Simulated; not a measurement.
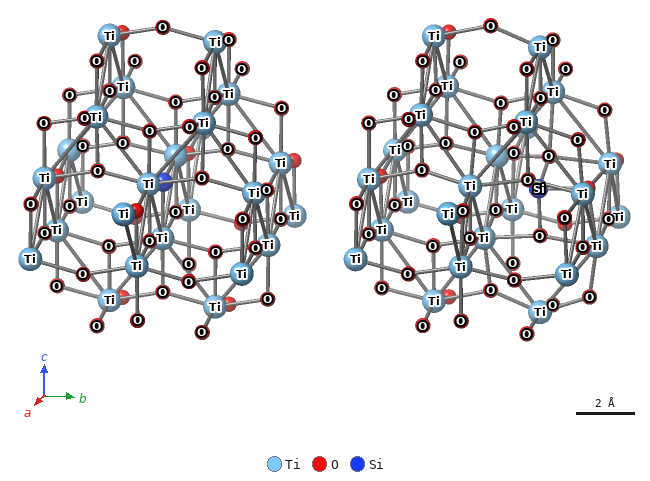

Two geometries of a defect cell of composition Ti36O71Si, drawn at one scale. One is the start of a relaxation, the other its converged end. A ball-and-stick model of the atoms within 5.8 Å of the atom that moves most (axes of the cell of the calculation (origin shifted)), seen slightly off an axis.

Computed with an electronic-structure code, DFT, PBEsol, PAW, plane waves. (plane-wave cutoff 420 eV; k-point mesh 1 × 1 × 1; mesh shifted by (0.25, 0.25, 0.25); collinear spin; atoms relaxed in a fixed cell; force threshold 0.03 eV/Å; at most 80 steps)

Which of the two is the end point?

Answer. The right one is the relaxed one. The energy falls by 11.539 eV per cell of the calculation in 21 geometry steps. Largest force component: 11 eV/Å at the start, 0.0092 eV/Å at the end. The Si atom moves most: 1.81 Å along +b. Largest moves by element: Si 1.81 Å, O 0.60 Å, Ti 0.19 Å. The lattice vectors keep their values. Near-neighbour distances that change, for instance: O–Si 3.726 → 1.771 Å, O–Si 3.043 → 1.690 Å, O–Si 2.785 → 1.698 Å, O–Si 2.757 → 1.698 Å. New bonds form, among them: O–Si (2.76 → 1.70 Å), O–Si (2.79 → 1.70 Å), O–Si (3.04 → 1.69 Å), O–Si (3.73 → 1.77 Å). Bonds break, among them: O–Ti (1.97 → 2.76 Å), Si–Ti (1.91 → 2.83 Å), Si–Ti (1.96 → 2.83 Å), Si–Ti (2.03 → 2.73 Å). Bond angles that change, for instance: Ti–O–Ti 102.3° → 118.1°, Ti–O–Ti 155.1° → 144.7°, Ti–O–Ti 157.1° → 167.0°. The program noted that the starting moments weren't kept.

Time and hardware: the PBEsol relaxation behind this (108 atoms in its input) took 32 s (wall time) on one NVIDIA GB200 GPU, with 8 threads of Arm Neoverse V2. Command: `dft run in.yaml --threads 8 --pin off --max-ram 118750MiB --runs-dir r --events-out ev --progress --plain --backend cuda --devices 0, --max-vram 170GiB`. The host was shared, and the program was a development build.
